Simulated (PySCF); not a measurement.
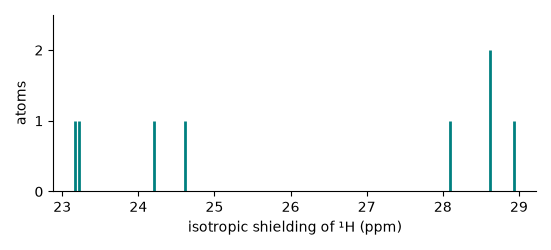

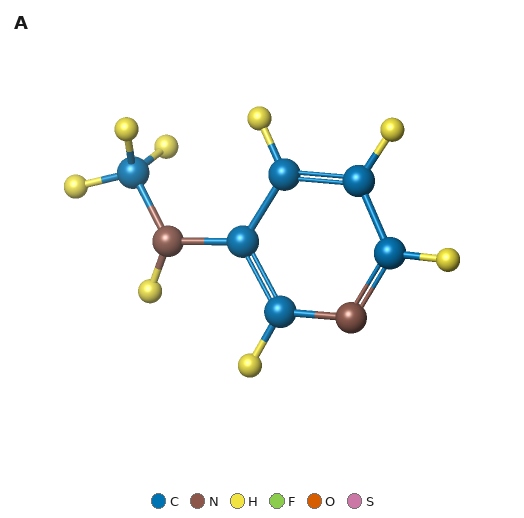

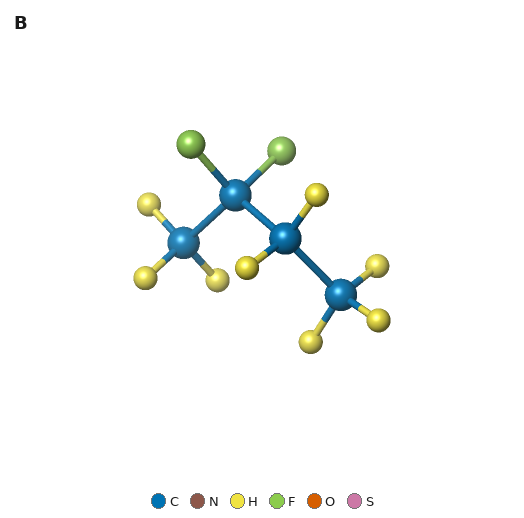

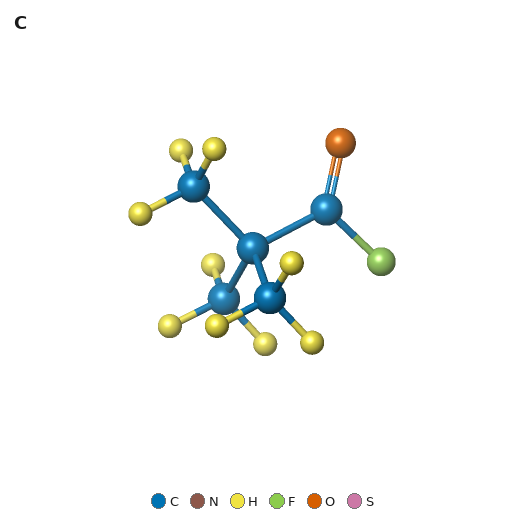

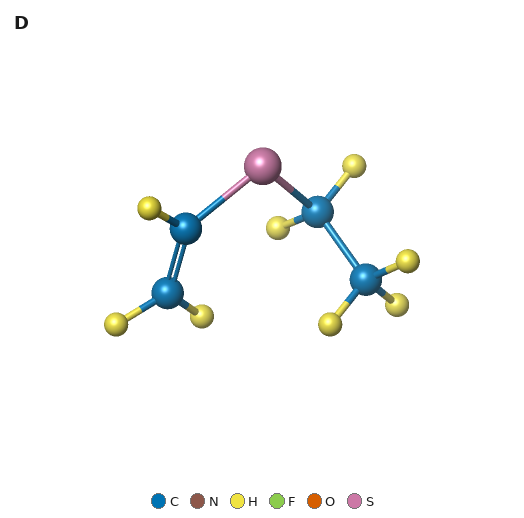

The sticks are computed shieldings of one of the molecules, for one fixed geometry (PBE0-D3(BJ)/def2-TZVP) with near-equal lines merged to their mean. Low shielding means a high chemical shift. Method: GIAO PBE0/pcSseg-2 NMR shielding, non-relativistic, gas phase (PySCF 2.14.0).

### Match the spectrum to a structure.

A, `CNc1cccnc1`. Its 8 H atoms give lines at 23.17, 23.22, 24.21, 24.61, 28.10, 28.63 (2 atoms), 28.94 ppm.

Time and hardware: 4 timed runs behind this (PBE0/pcSseg-2 NMR shielding; inputs of 13 to 16 atoms) needed 28 to 90 s of wall time each, on 1 to 2 threads of various AMD EPYC and Intel Xeon processors. The hosts were shared with other jobs, which can slow a run.
